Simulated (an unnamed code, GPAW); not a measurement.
## Screening of a field by 2H-MoTe2 bilayer, 2H (AA')

Aim: the dipole that a field along the normal induces in 2H-MoTe2 bilayer, 2H (AA').

Main program and level: GPAW 26.7.0 and the unnamed code; unnamed-code plane waves; layer without images along its normal, relaxation of atoms and in-plane cell, with D3(BJ) dispersion, in the first sound run; inputs show where later runs differ.

### 1. The starting structure

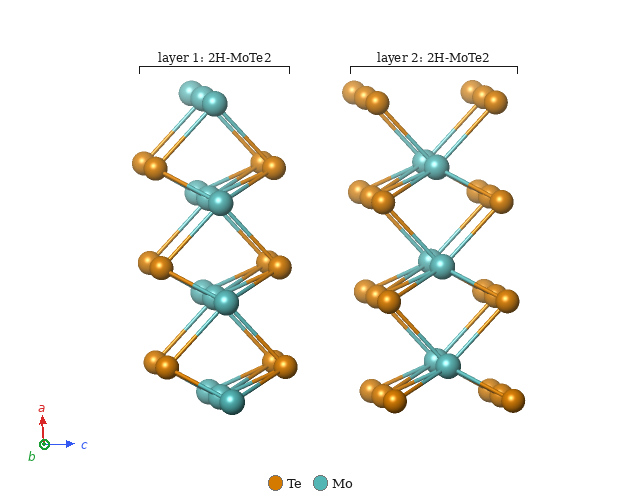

The starting structure, seen from the side, with the c axis across the page (tellurium orange, molybdenum teal). 3×2×1 cells are drawn. Bonds to atoms that aren't drawn are left out. Some periodic images of atoms are drawn too.

The cell holds 6 atoms: 4 Te and 2 Mo. Cell: a = 3.550 Å, b = 3.550 Å, c = 26.848 Å, α = 90.0°, β = 90.0°, γ = 120.0°. Regions: layer 1: 2H-MoTe2, 3 atoms (2 Te and 1 Mo); layer 2: 2H-MoTe2, 3 atoms (2 Te and 1 Mo). Vacuum lies along c.

### 2. Relaxing the atoms

The atoms are relaxed first, since the surface dipole, and with it the work function, follows the positions of the outer layers.

input.yaml

```yaml
crystal:
  lattice:
    - [3.55, 0.0, 0.0]
    - [-1.775, 3.0743901834, 0.0]
    - [0.0, 0.0, 26.8482052597]
  atoms:
    - { symbol: Te, position: [0.3333333333, 0.6666666667, 0.2979715002] }
    - { symbol: Mo, position: [0.0, 0.0, 0.3682574391] }
    - { symbol: Te, position: [0.3333333333, 0.6666666667, 0.438543378] }
    - { symbol: Te, position: [0.0, 0.0, 0.561456622] }
    - { symbol: Mo, position: [0.3333333333, 0.6666666667, 0.6317425609] }
    - { symbol: Te, position: [0.0, 0.0, 0.7020284998] }
  periodic: [true, true, false]
kpoints:
  mp_grid: { grid: [9, 9, 1] }
hamiltonian:
  xc: pbe
  dispersion: d3bj
scf:
  occupations: { method: fermi_dirac, width: 0.05 }
relax:
  f_tol: 0.01
  max_steps: 90
  cell: {}
```

Command:

```
$ dft run input.yaml --threads 4 --pin off --max-ram 8192MiB --backend cpu --events-out ev --progress --plain --runs-dir out
```

Numbers of over 12 decimals in the logs are rounded to 6 here.

Log:

```text
Warning: crystal.periodic: the lattice vector that does not repeat stood 0.000° off the slab's normal, 26.848 Å along it as the deck builds it. The run solves the slab on a vector along the normal, 45.496 Å long, with every atom where it was (on the deck's vector they left 16.00 Å outside them, and the widest stretch free of ions among them is 3.30 Å). A fractional position that the run reports is one of the run's ce [...]
crystal.periodic: the lattice vector that does not repeat stood 0.000° off the slab's normal, 26.848 Å along it as the deck builds it. The run solves the slab on a vector along the normal, 45.496 Å long, with every atom where it was (on the deck's vector they left 16.00 Å outside them, and the widest stretch free of ions among them is 3.30 Å). A fractional position that the run reports is one of the run's cell, which [...]
Engine: dft, x86_64-unknown-linux-gnu
Pseudopotentials: kind: paw
Pseudopotential: Te, paw, valence charge 16, recommended cutoff 420 eV (normal), Te.paw
Pseudopotential: Mo, paw, valence charge 14, recommended cutoff 420 eV (normal), Mo.paw
Functional definition: PBE
  parameter kappa = 0.804
  parameter beta = 0.066725
  exchange = pbe_x(kappa = kappa, mu = beta*pi^2/3)
  correlation = pbe_c(beta = beta)
Crystal: 6 atoms, lattice volume = 496.552 Å³
Basis set: ecut = 420 eV, 9627 PW (Γ), exchange–correlation on 48×48×640 points (8 copies of the dense FFT grid, shifted against one another)
Bands: 56, of which v1, the nominal top of the filled ones, is band 46 counted from 1 (45 counted from 0)
Symmetry: 12 space group operations
Space group: P-3m1 (ITA 164), of the structure as read, at distance tolerance 7.9e-5 Å
k-points: 12 of 81
Non-local potential: Te, projectors of the file, l = 0: 2, l = 1: 2, l = 2: 2, l = 3: 2
Non-local potential: Mo, projectors of the file, l = 0: 3, l = 1: 2, l = 2: 2, l = 3: 1
PAW form: soft (Blöchl's): semilocal exchange-correlation on the pseudo side does not see the compensation charge
PAW one-centre angular grid: Te, 590 points (default); XC on 64 Gauss nodes
PAW one-centre angular grid: Mo, 590 points (default); XC on 64 Gauss nodes
Initial density: superposition of atomic densities (neutral atoms: chi_scale 0, normalization atom), corrected by the library's trained network
Initial wavefunctions: pseudopotential atomic-orbital guess
Functional: x = pbe(κ = 0.804, μ = 0.219515), c = pbe(β = 0.066725)
SCF iter   1: F=—  HF=-37835.984448 eV  |F-HF|=—  |Δ(HF+E_count)|=         —  Δρ=2.69e-3  dr2=1.33e-1  ethr=1.77e-3  ⟨swp⟩=17.9  Hψ=4336  notcnv=0  defer=1
preconditioner: auto → Resta (q_TF=auto, 2.060 Å⁻¹)  ε∞=3.0  [insulator: Δε(μ)=0.896 eV  Ē_g=7.005 eV  σ=0.050 eV  W_gap=1.00  n_scr=46 (ndim 8)  ℏωp=10.0 eV  f_vac=0.676  D(μ)=0.00/eV (n_scr^D=0)  ε∞_Penn≈3.0  vacuum switching on, ρ_ref=3.6e-3 e/Å³]
SCF iter   2: F=—  HF=-37836.008662 eV  |F-HF|=—  |Δ(HF+E_count)|=   2.42e-2  Δρ=2.26e-3  dr2=2.89e-1  ethr=1.45e-4  ⟨swp⟩=4.2  Hψ=1434  notcnv=0  defer=22
SCF iter   3: F=—  HF=-37835.989985 eV  |F-HF|=—  |Δ(HF+E_count)|=   1.87e-2  Δρ=1.09e-3  dr2=4.05e-3  ethr=1.45e-4  ⟨swp⟩=3.7  Hψ=1009  notcnv=0  defer=22
SCF iter   4: F=—  HF=-37835.992758 eV  |F-HF|=—  |Δ(HF+E_count)|=   2.77e-3  Δρ=1.90e-4  dr2=2.51e-4  ethr=4.40e-6  ⟨swp⟩=3.8  Hψ=1180  notcnv=0  defer=22
SCF iter   5: F=—  HF=-37835.992754 eV  |F-HF|=—  |Δ(HF+E_count)|=   3.81e-6  Δρ=1.18e-4  dr2=2.46e-4  ethr=2.73e-7  ⟨swp⟩=3.8  Hψ=1343  notcnv=0  defer=22
SCF iter   6: F=—  HF=-37835.992733 eV  |F-HF|=—  |Δ(HF+E_count)|=   2.07e-5  Δρ=4.63e-5  dr2=9.98e-6  ethr=2.67e-7  ⟨swp⟩=2.2  Hψ=793  notcnv=0  defer=22
SCF iter   7: F=—  HF=-37835.992867 eV  |F-HF|=—  |Δ(HF+E_count)|=   1.34e-4  Δρ=1.32e-5  dr2=1.38e-6  ethr=1.08e-8  ⟨swp⟩=3.2  Hψ=1394  notcnv=0  defer=22
SCF iter   8: F=—  HF=-37835.992868 eV  |F-HF|=—  |Δ(HF+E_count)|=   1.23e-6  Δρ=4.79e-6  dr2=1.93e-7  ethr=1.50e-9  ⟨swp⟩=3.9  Hψ=1446  notcnv=0  defer=22
SCF iter   9: F=-37835.992869 eV  HF=-37835.992868 eV  |F-HF|=3.91e-9  |Δ(HF+E_count)|=   1.84e-7  Δρ=1.59e-6  dr2=1.80e-8  ethr=1.09e-10  ⟨swp⟩=6.8  Hψ=2706  notcnv=0
SCF 1 converged in 9 iterations: F = -37835.992869 eV  dr2 = 1.80e-8
  greatest PAW one-centre occupation: 0.998 electrons in one spin orbital (limit 2), on the Mo atom at site 4 (counted from 0), in its partial waves of l = 0
relax step   1: F+E_penalty+E_count = -37835.99286850 eV  Δ(F+E_penalty+E_count) = +0.000e0 eV  max|allowed force component| = 1.077e0 eV/Å  Δτ_max = 0.0000 Å  P = -6.959 N/m  Ω = 496.552 Å³  fix = [c, alpha, beta]  reactions: c -0.000 N/m  (9 SCF iters, dr2 threshold 1.00e-7 eV, accepted)
Crystal: 6 atoms, lattice volume = 484.986 Å³
Basis set: ecut = 420 eV, 9399 PW (Γ), exchange–correlation on 48×48×640 points (8 copies of the dense FFT grid, shifted against one another)
Initial density: handed on by an earlier stage of this run
Initial wavefunctions: those handed on with the density
iter 1 solved again at ethr=6.18e-4 eV; its pass at ethr=3.10e-3 eV (dr2=5.69e-1 eV) is discarded
SCF iter   1: F=—  HF=-37835.908571 eV  |F-HF|=—  |Δ(HF+E_count)|=         —  Δρ=7.94e-3  dr2=5.73e-1  ethr=6.18e-4  ⟨swp⟩=2.2  Hψ=4837  notcnv=0
preconditioner: auto → Resta (q_TF=auto, 2.068 Å⁻¹)  ε∞=2.8  [insulator: Δε(μ)=0.707 eV  Ē_g=7.562 eV  σ=0.050 eV  W_gap=1.00  n_scr=34 (ndim 8)  ℏωp=10.1 eV  f_vac=0.685  D(μ)=0.00/eV (n_scr^D=0)  ε∞_Penn≈2.8  vacuum switching on, ρ_ref=4.1e-3 e/Å³]
SCF iter   2: F=—  HF=-37835.908868 eV  |F-HF|=—  |Δ(HF+E_count)|=   2.97e-4  Δρ=6.78e-3  dr2=6.39e-1  ethr=6.18e-4  ⟨swp⟩=4.1  Hψ=1210  notcnv=0
SCF iter   3: F=—  HF=-37835.833123 eV  |F-HF|=—  |Δ(HF+E_count)|=   7.57e-2  Δρ=2.47e-3  dr2=2.25e-2  ethr=6.18e-4  ⟨swp⟩=3.0  Hψ=1164  notcnv=0  defer=21
SCF iter   4: F=—  HF=-37835.828454 eV  |F-HF|=—  |Δ(HF+E_count)|=   4.67e-3  Δρ=3.78e-4  dr2=3.96e-4  ethr=2.45e-5  ⟨swp⟩=3.3  Hψ=1133  notcnv=0  defer=24
SCF iter   5: F=—  HF=-37835.828661 eV  |F-HF|=—  |Δ(HF+E_count)|=   2.07e-4  Δρ=9.46e-5  dr2=1.13e-4  ethr=4.30e-7  ⟨swp⟩=3.8  Hψ=1582  notcnv=0  defer=24
SCF iter   6: F=—  HF=-37835.828683 eV  |F-HF|=—  |Δ(HF+E_count)|=   2.21e-5  Δρ=6.19e-5  dr2=2.84e-4  ethr=1.23e-7  ⟨swp⟩=3.0  Hψ=968  notcnv=0  defer=24  recentre
SCF iter   7: F=—  HF=-37835.828660 eV  |F-HF|=—  |Δ(HF+E_count)|=   2.25e-5  Δρ=2.51e-5  dr2=1.49e-5  ethr=1.23e-7  ⟨swp⟩=2.8  Hψ=902  notcnv=0  defer=24
SCF iter   8: F=-37835.828661 eV  HF=-37835.828661 eV  |F-HF|=8.43e-8  |Δ(HF+E_count)|=   2.15e-7  Δρ=6.38e-6  dr2=4.11e-7  ethr=6.52e-10  ⟨swp⟩=6.1  Hψ=3415  notcnv=0
SCF 2 converged in 8 iterations: F = -37835.828661 eV  dr2 = 4.11e-7
[...]
iter 1 solved again at ethr=2.86e-4 eV; its pass at ethr=3.10e-3 eV (dr2=2.63e-1 eV) is discarded
SCF iter   1: F=—  HF=-37836.246131 eV  |F-HF|=—  |Δ(HF+E_count)|=         —  Δρ=5.73e-3  dr2=2.54e-1  ethr=2.86e-4  ⟨swp⟩=2.9  Hψ=4080  notcnv=0
preconditioner: auto → Resta (q_TF=auto, 2.069 Å⁻¹)  ε∞=2.9  [insulator: Δε(μ)=0.987 eV  Ē_g=7.333 eV  σ=0.050 eV  W_gap=1.00  n_scr=28 (ndim 8)  ℏωp=10.1 eV  f_vac=0.679  D(μ)=0.00/eV (n_scr^D=0)  ε∞_Penn≈2.9  vacuum switching on, ρ_ref=3.9e-3 e/Å³]
SCF iter   2: F=—  HF=-37836.247232 eV  |F-HF|=—  |Δ(HF+E_count)|=   1.10e-3  Δρ=4.85e-3  dr2=3.58e-1  ethr=2.76e-4  ⟨swp⟩=4.2  Hψ=1228  notcnv=0
SCF iter   3: F=—  HF=-37836.211905 eV  |F-HF|=—  |Δ(HF+E_count)|=   3.53e-2  Δρ=2.09e-3  dr2=2.11e-2  ethr=2.76e-4  ⟨swp⟩=3.3  Hψ=1158  notcnv=0  defer=7
SCF iter   4: F=—  HF=-37836.208767 eV  |F-HF|=—  |Δ(HF+E_count)|=   3.14e-3  Δρ=5.27e-4  dr2=9.29e-4  ethr=2.30e-5  ⟨swp⟩=3.1  Hψ=1092  notcnv=0  defer=9
SCF iter   5: F=—  HF=-37836.208755 eV  |F-HF|=—  |Δ(HF+E_count)|=   1.21e-5  Δρ=1.53e-4  dr2=6.08e-4  ethr=1.01e-6  ⟨swp⟩=3.7  Hψ=1234  notcnv=0  defer=9
SCF iter   6: F=—  HF=-37836.208718 eV  |F-HF|=—  |Δ(HF+E_count)|=   3.64e-5  Δρ=1.05e-4  dr2=1.57e-4  ethr=6.61e-7  ⟨swp⟩=2.5  Hψ=767  notcnv=0  defer=9
SCF iter   7: F=—  HF=-37836.208708 eV  |F-HF|=—  |Δ(HF+E_count)|=   1.07e-5  Δρ=3.03e-5  dr2=4.23e-6  ethr=1.71e-7  ⟨swp⟩=2.9  Hψ=836  notcnv=0  defer=9
SCF iter   8: F=—  HF=-37836.208808 eV  |F-HF|=—  |Δ(HF+E_count)|=   1.01e-4  Δρ=1.17e-5  dr2=9.04e-7  ethr=4.59e-9  ⟨swp⟩=3.1  Hψ=1444  notcnv=0  defer=9
SCF iter   9: F=—  HF=-37836.208808 eV  |F-HF|=—  |Δ(HF+E_count)|=   7.11e-8  Δρ=2.57e-6  dr2=5.33e-8  ethr=9.83e-10  ⟨swp⟩=3.4  Hψ=1209  notcnv=0  defer=9
SCF iter  10: F=—  HF=-37836.208808 eV  |F-HF|=—  |Δ(HF+E_count)|=   1.90e-8  Δρ=6.30e-7  dr2=3.14e-9  ethr=5.79e-11  ⟨swp⟩=3.4  Hψ=1365  notcnv=0  defer=9
SCF iter  11: F=—  HF=-37836.208808 eV  |F-HF|=—  |Δ(HF+E_count)|=   2.45e-9  Δρ=3.30e-7  dr2=8.02e-10  ethr=3.42e-12  ⟨swp⟩=3.2  Hψ=1365  notcnv=0  defer=9
SCF iter  12: F=-37836.208808 eV  HF=-37836.208808 eV  |F-HF|=2.33e-10  |Δ(HF+E_count)|=   1.62e-9  Δρ=3.47e-8  dr2=8.68e-12  ethr=1.00e-12  ⟨swp⟩=8.9  Hψ=4849  notcnv=0
SCF 3 converged in 12 iterations: F = -37836.208808 eV  dr2 = 8.68e-12
relax step   3: F+E_penalty+E_count = -37836.20880805 eV  Δ(F+E_penalty+E_count) = -2.159e-1 eV  max|allowed force component| = 2.421e-1 eV/Å  Δτ_max = 0.0944 Å  P = -1.126 N/m  Ω = 483.191 Å³  energy of the carried Pulay correction = +7.560e-4 eV  fix = [c, alpha, beta]  reactions: c -0.000 N/m  (12 SCF iters, accepted)
[...]
relax step   4: F+E_penalty+E_count = -37836.22152213 eV  Δ(F+E_penalty+E_count) = -1.271e-2 eV  max|allowed force component| = 2.125e-2 eV/Å  Δτ_max = 0.0963 Å  P = +0.101 N/m  Ω = 482.637 Å³  energy of the carried Pulay correction = +7.878e-4 eV  fix = [c, alpha, beta]  reactions: c +0.000 N/m  (9 SCF iters, dr2 threshold 6.00e-7 eV, accepted)
[...]
relax step   5: F+E_penalty+E_count = -37836.22162435 eV  Δ(F+E_penalty+E_count) = -1.022e-4 eV  max|allowed force component| = 2.186e-3 eV/Å  Δτ_max = 0.0076 Å  P = -0.015 N/m  Ω = 482.847 Å³  energy of the carried Pulay correction = +7.757e-4 eV  fix = [c, alpha, beta]  reactions: c -0.000 N/m  (8 SCF iters, dr2 threshold 2.82e-8 eV, accepted)
Initial wavefunctions: pseudopotential atomic-orbital guess (no wavefunctions were taken with the density)
iter 1 solved again at ethr=7.29e-8 eV; its pass at ethr=3.10e-3 eV (dr2=6.71e-5 eV) is discarded
SCF iter   1: F=—  HF=-37836.220702 eV  |F-HF|=—  |Δ(HF+E_count)|=         —  Δρ=2.09e-5  dr2=3.17e-7  ethr=7.29e-8  ⟨swp⟩=7.5  Hψ=7728  notcnv=0
SCF iter   2: F=—  HF=-37836.220802 eV  |F-HF|=—  |Δ(HF+E_count)|=   1.01e-4  Δρ=1.05e-5  dr2=1.15e-7  ethr=3.45e-10  ⟨swp⟩=4.0  Hψ=1748  notcnv=0
SCF iter   3: F=—  HF=-37836.220803 eV  |F-HF|=—  |Δ(HF+E_count)|=   1.53e-7  Δρ=3.43e-6  dr2=5.65e-7  ethr=1.25e-10  ⟨swp⟩=2.8  Hψ=1368  notcnv=0  recentre
SCF iter   4: F=—  HF=-37836.220803 eV  |F-HF|=—  |Δ(HF+E_count)|=   3.79e-8  Δρ=1.74e-6  dr2=7.41e-9  ethr=1.25e-10  ⟨swp⟩=3.0  Hψ=993  notcnv=0
SCF iter   5: F=—  HF=-37836.220803 eV  |F-HF|=—  |Δ(HF+E_count)|=   3.68e-9  Δρ=2.23e-7  dr2=1.35e-10  ethr=8.06e-12  ⟨swp⟩=3.2  Hψ=1157  notcnv=0
SCF iter   6: F=—  HF=-37836.220803 eV  |F-HF|=—  |Δ(HF+E_count)|=  8.00e-11  Δρ=3.34e-8  dr2=1.73e-11  ethr=1.00e-12  ⟨swp⟩=2.6  Hψ=1158  notcnv=0
SCF iter   7: F=-37836.220803 eV  HF=-37836.220803 eV  |F-HF|=6.40e-10  |Δ(HF+E_count)|=  1.24e-10  Δρ=1.92e-8  dr2=3.93e-12  ethr=1.00e-12  ⟨swp⟩=9.2  Hψ=3690  notcnv=0
SCF 6 converged in 7 iterations: F = -37836.220803 eV  dr2 = 3.93e-12
relax step   6: F+E_penalty+E_count = -37836.22080253 eV  Δ(F+E_penalty+E_count) = +8.218e-4 eV  max|allowed force component| = 2.148e-3 eV/Å  Δτ_max = 0.0000 Å  P = -0.012 N/m  Ω = 482.847 Å³  fix = [c, alpha, beta]  reactions: c -0.000 N/m  stress off target by 1.23e-2 N/m on what of the cell is left free  SCF on the basis re-selected at this cell (its energy is not comparable with the rows above)  (7 SCF iters)
basis re-selected at this cell: Δ(F+E_penalty+E_count) = +8.218e-4 eV, ΔP = +0.003 N/m vs the last step (what re-selecting the basis moved, of the pressure what is left beyond the Pulay correction that the steps carried, after the strain that the cell walked since its last selection, with what the two solves' SCF thresholds leave and, on support functions, any second-order correction that the steps lacked; it is no m [...]
SCF converged after 7 iterations
Free energy (F): -37836.220803 eV
Harris-Foulkes:  -37836.220803 eV  (|F-HF|=6.40e-10)
Internal energy: -37836.220789 eV  (E = F + TS)
E sigma→0 (E₀):  -37836.220796 eV
Entropy (-TS):   -0.000014 eV (-0.002 meV/atom)
Fermi energy:    -4.251916 eV
--- Per-component energies (eV) ---
  E_band       = -2721.679646
  E_kinetic    = 1609.648771
  E_local      = -513587.208737  (includes V_loc(G=0)·N_el)
  E_nonlocal   = -952.649455
  E_hartree    = 256448.075734
  E_xc         = -865.982438
  E_vxc        = -877.193070  (∫ρ·V_xc dr)
  E_paw        = -25053.964164  (= ΣΔE_a)
  E_vpaw       = -1810.428086  (= ΣTr[D̂ρ^β])
  E_aug_tail   = -0.000610  (compensation charges beyond the density's cutoff)
  E_ewald      = 244568.706999
  E_disp       = -2.846889  (pairwise vdW)
  E_smearing   = -0.000014  (= −TS)
  E_closure    = -0.000000  (closes the sum)
  Σ components = -37836.220803   (vs F -37836.220803, Δ=0.00e0)
--- Forces (eV/Å), atoms counted from 1 ---
  atom   1  Te     0.00000000    -0.00000000    -0.00206620
  atom   2  Mo     0.00000000    -0.00000000     0.00214755
  atom   3  Te     0.00000000     0.00000000    -0.00167852
  atom   4  Te    -0.00000000     0.00000000     0.00167852
  atom   5  Mo     0.00000000     0.00000000    -0.00214755
  atom   6  Te     0.00000000     0.00000000     0.00206620
  max |Σ_I F_I| component: 9.25e-18 eV/Å
--- 2D stress c σ (N/m, compression-positive) ---
       -0.012336      -0.000000      -0.000000
        0.000000      -0.012336      -0.000000
       -0.000000      -0.000000      -0.000000
  P = ½ c Tr σ = -0.0123 N/m
--- Relaxed structure (5 steps of the walk, 4 accepted, 1 SCFs on fresh bases) ---
  F+E_penalty+E_count = -37836.22080253 eV   max|allowed force component| = 2.148e-3 eV/Å   (the final SCF, on the basis selected at the relaxed cell)
  cell:  # Å, volume = 482.8472 Å³
    - [3.500669, 0, 0]
    - [-1.750334, 3.031668, 0]
    - [0, 0, 45.496411]
  atoms:
    - { symbol: Te, position: [0.333333, 0.666667, 0.179864] }
    - { symbol: Mo, position: [-4.043958861573083e-17, -6.9388939039072276e-18, 0.219780] }
    - { symbol: Te, position: [0.333333, 0.666667, 0.259742] }
    - { symbol: Te, position: [-4.5298044807429776e-17, -6.9388939039072276e-18, 0.330375] }
    - { symbol: Mo, position: [0.333333, 0.666667, 0.370337] }
    - { symbol: Te, position: [-4.967501389602492e-17, -6.9388939039072276e-18, 0.410253] }
```

Elapsed: 25 s, on 4 threads of Intel Xeon Platinum 8375C at 2.90GHz (Ice Lake), shared host; peak memory 1.2 GiB.

Step by step:

| step | energy less that of the first step (eV) | largest force component (eV/Å) | volume (Å³) |
| --- | --- | --- | --- |
| 1 | 0.0000 | 1.0772 | 496.55 |
| 2 | 0.1642 | 1.7890 | 484.99 |
| 3 | -0.2159 | 0.2421 | 483.19 |
| 4 | -0.2287 | 0.0213 | 482.64 |
| 5 | -0.2288 | 0.0022 | 482.85 |
| 6* | -0.2279 | 0.0021 | 482.85 |

Relaxation steps marked * repeat the geometry before them on a plane-wave basis chosen anew for their cell, so energy and pressure can jump there. Relaxation step 2 was tried and not accepted.

Forces are held to the 12 operations that the run works with; a distortion that breaks them can't arise in this run.

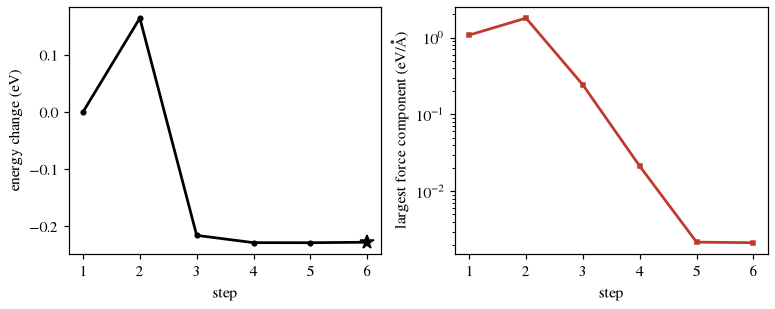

Energy and largest force along the relaxation. Stars mark steps on a basis chosen anew.

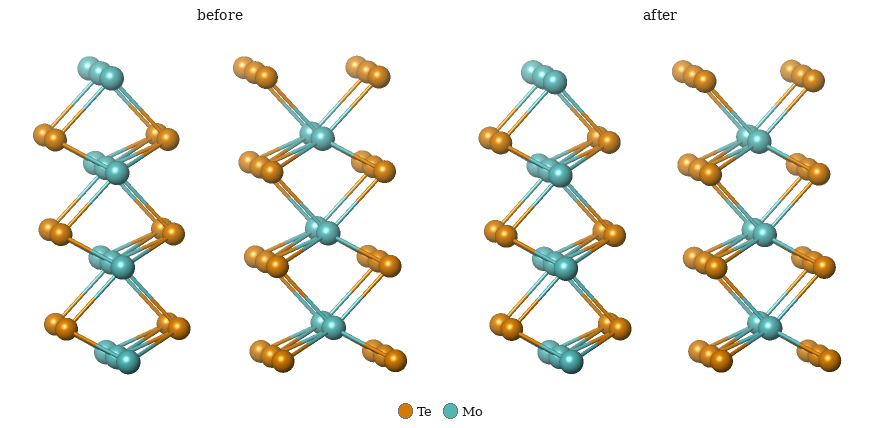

Before and after, at one scale. Bonds to atoms that aren't drawn are left out.

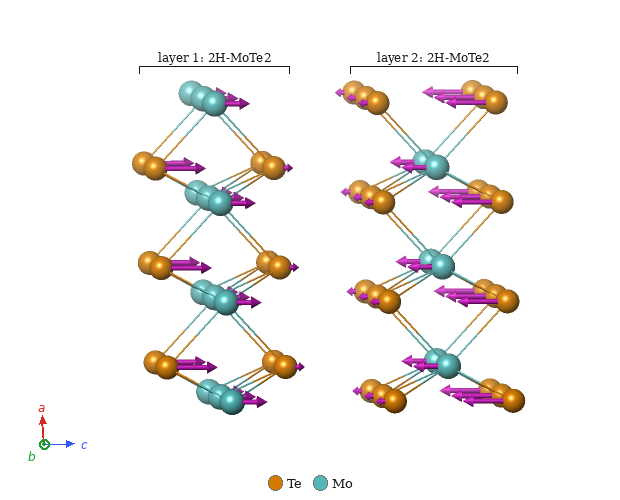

Displacements in the relaxation, exaggerated, measured against the changing cell; the longest in the cell stands for 0.18 Å. Bonds to atoms that aren't drawn are left out. 3×2×1 cells are drawn. Some periodic images of atoms are drawn too.

| cell as run | before | after | change |
| --- | --- | --- | --- |
| a (Å) | 3.550 | 3.501 | -1.4 % |
| b (Å) | 3.550 | 3.501 | -1.4 % |

The atoms that moved most (Å, along periodic axes as changes of fractional coordinates times the final cell, across vacuum about the mean position):

| atom | dx | dy | dz | length |
| --- | --- | --- | --- | --- |
| Te1 | 0.000 | 0.000 | 0.183 | 0.183 |
| Te6 | 0.000 | 0.000 | -0.183 | 0.183 |
| Mo5 | 0.000 | 0.000 | -0.112 | 0.112 |
| Mo2 | 0.000 | 0.000 | 0.112 | 0.112 |
| Te4 | 0.000 | 0.000 | -0.043 | 0.043 |
| Te3 | 0.000 | 0.000 | 0.043 | 0.043 |

The relaxed structure:

```xyz
6
Lattice="3.5007 0.0000 0.0000 -1.7503 3.0317 0.0000 0.0000 0.0000 45.4964" Properties=species:S:1:pos:R:3
Te    0.0000    2.0211    8.1832
Mo    0.0000    0.0000    9.9992
Te    0.0000    2.0211   11.8173
Te    0.0000    0.0000   15.0309
Mo    0.0000    2.0211   16.8490
Te    0.0000    0.0000   18.6650
```

Numbers from this step:

* free energy: -37836.2208 eV
* gap by band count: 0.9072 eV
* symmetry operations: 12

The relaxation lowered the energy of the cell by 0.228 eV.

[end of part 1 of 3]

[Logs are printed without paths, hosts, clocks, repeated set-up lines and the standing remarks that a program may print on its own settings, such as how far it seeks lower states.]

[Hosts, paths, dates, database ids (printed as entryN), source tags and the programs' standing remarks are cut or masked in the printed files.]
